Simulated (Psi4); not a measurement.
# Run report: H2O, energy and gradient calculation

The run: energy and gradient calculation of H2O, SMILES O. Method and program: FNO-CCSD/6-31+G**, RHF (Psi4 1.11).

The run did not end well. The geometry comes from this level: PBE0-D4/def2-TZVP.

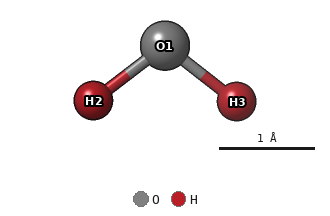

Figure 1. The structure (ball-and-stick view, seen at an oblique angle; atoms are numbered from 1 in the order of the input). Bond lengths as drawn: H–O 0.96 Å.

### Input (calc.in)
```
memory 1600 mb

molecule molecule1 {
  0 1
  O
  H 1 0.959561
  H 1 0.959519 2 105.05009
}

set basis 6-31+G**
set reference rhf
set scf_type pk
set occ_tolerance 1e-05
set diis false
set d_convergence 0.001
set num_frozen_uocc 2
set maxiter 100

energy_value, wavefunction = gradient("fno-ccsd", return_wfn=True)
```

Launched with:
```bash
psi4 calc.in calc.out -n 1
```

### Log
```
Psi4 1.11 release

         ----------------------------------------------------------
                                   FINDIF
         ----------------------------------------------------------

  Using finite-differences of energies to determine gradients.
    Generating geometries for use with 3-point formula.
    Displacement size will be 5.00e-03.
    Number of atoms is 3.
    Number of symmetric SALCs is 3.
    Translations projected? 1. Rotations projected? 1.
    Number of geometries (including reference) is 7.
 7 displacements needed ...

  //>>>>>>>>>>>>>>>>>>>>>>>>>>>>>>>>>>>//
  //    FiniteDifference Computations  //
  //<<<<<<<<<<<<<<<<<<<<<<<<<<<<<<<<<<<//
```

### What the run reported

| quantity | value |
| --- | --- |
| outcome | ended with an error |
| hardware | 1 thread of Intel Xeon @ 2.90GHz (Ice Lake), 192 GiB of memory available, shared host |
| wall time | 3.9 s |
| peak memory | 0.2 GiB |

Settings chosen away from the usual ones: diis set to false; d_convergence set to 0.001; num_frozen_uocc set to 2. The run ended with an error.
